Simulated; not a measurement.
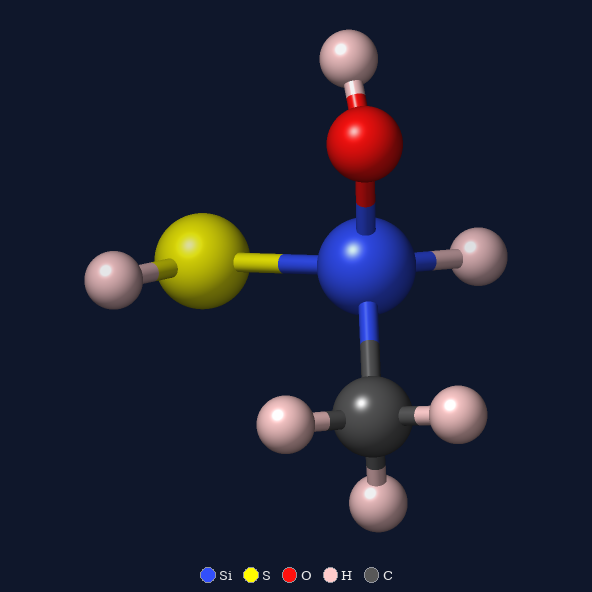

The picture comes from a calculation with the program.

The picture shows a molecular structure as a ball-and-stick model. Every bond is drawn as one stick, whatever its order.

**Count the atoms of each element.**

CH6OSSi, 10 atoms: 1 carbon, 6 hydrogen, 1 oxygen, 1 sulfur and 1 silicon.

**How many sets of symmetry-equivalent atoms are there?**

10: 1 Si, 1 S, 1 O, 1 H, 1 H, 1 C, 1 H, 1 H, 1 H, 1 H.

**How many bonds of each kind are drawn?**

3 C–H, 1 S–Si, 1 Si–H, 1 O–H, 1 O–Si, 1 C–Si, 1 S–H. Sticks follow a distance rule.

Cost: the PBE0-D4/def2-TZVP run behind this (10 atoms in its input) took 36 s (wall time) on 4 threads of Arm Neoverse V2. The host was shared with other jobs. The program was a development build.
